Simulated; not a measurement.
## Single-point calculation, with input and output: HfO2

System: HfO2 (slab, 3 atoms in the cell).
Method: DFT, PBE, dispersion d3bj, plane waves, PAW, PAW set soft_1.

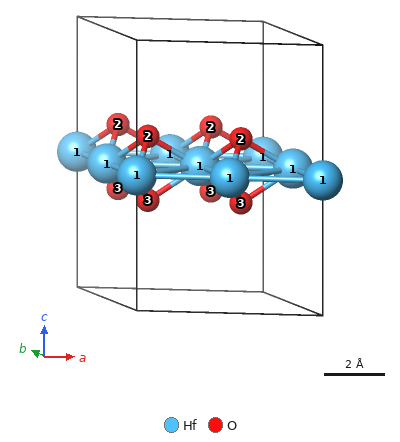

**Figure 1.** The structure as given in the input (ball-and-stick view of the 2 × 2 repeat of the cell, with the vacuum cut short, seen slightly off an axis; atoms are numbered from 1 in the order of the input). An atom can appear more than once, as a periodic image.

The input:
```yaml
crystal:
  lattice:
    - [3.192, 0.0, 0.0]
    - [-1.596, 2.7643530889, 0.0]
    - [0.0, 0.0, 32.0]
  ATOMS:
    - { symbol: Hf, position: [0.0, 0.0, 0.5] }
    - { symbol: O, position: [0.3333333333, 0.6666666667, 0.53390625] }
    - { symbol: O, position: [0.3333333333, 0.6666666667, 0.46609375] }
  periodic: [true, true, false]
basis:
  ecutwfc: 420
kpoints:
  mp_grid: { grid: [12, 12, 1] }
hamiltonian:
  xc: pbe
  pseudopotentials: { kind: paw, paw: { folder: soft_1 } }
  dispersion: d3bj
scf:
  occupations: { method: gaussian, width: 0.02 }
  max_iter: 80
output:
  forces: true
  eigenvalues: true
  stress: true
```

Run on 1 thread of Arm Neoverse V1, 24 GiB of memory available, shared host.

Launch command:
```bash
dft run input.yaml --threads 1 --pin off --max-ram 3072MiB --backend cpu --events-out ev --progress --plain --runs-dir out
```

What the program printed:
```
Error: YAML parse error: error: line 6 column 3: unknown field `ATOMS`, expected one of checkpoint, saddle_side, structure_sha256, lattice, periodic, space_group, setting, atoms, reduce_to_primitive, conventional_axes, supercell, defects, symmetry, host
 --> <input>:6:3
  |
4 |     - [-1.596, 2.7643530889, 0.0]
5 |     - [0.0, 0.0, 32.0]
6 |   ATOMS:
  |   ^ unknown field `ATOMS`, expected one of checkpoint, saddle_side, structure_sha256, lattice, periodic, space_group, setting, atoms, reduce_to_primitive, conventional_axes, supercell, defects, symmetry, host
7 |     - { symbol: Hf, position: [0.0, 0.0, 0.5] }
8 |     - { symbol: O, position: [0.3333333333, 0.6666666667, 0.5339062…
  |
```

Outcome:

- outcome: refused by the program

What went wrong:

This input holds a deliberate fault: a misspelt key (`crystal.atoms`). The program refused the input: “YAML parse error: error: line 6 column 3: unknown field `ATOMS`, expected one of checkpoint, saddle_side, structure_sha256, lattice, periodic, space_group, setting, atoms, reduce_to_primitive, conventional_axes, supercell, defects, symmetry, host --> <input>:6:3 | 4 | - [-1.596, 2.7643530889, 0.0] 5 | - [0.0, 0.0, …”

The run behind this (3 atoms in its input) lasted 0.03 s of wall time on one thread of Arm Neoverse V1. The machine was shared with other jobs. The program was a development build.
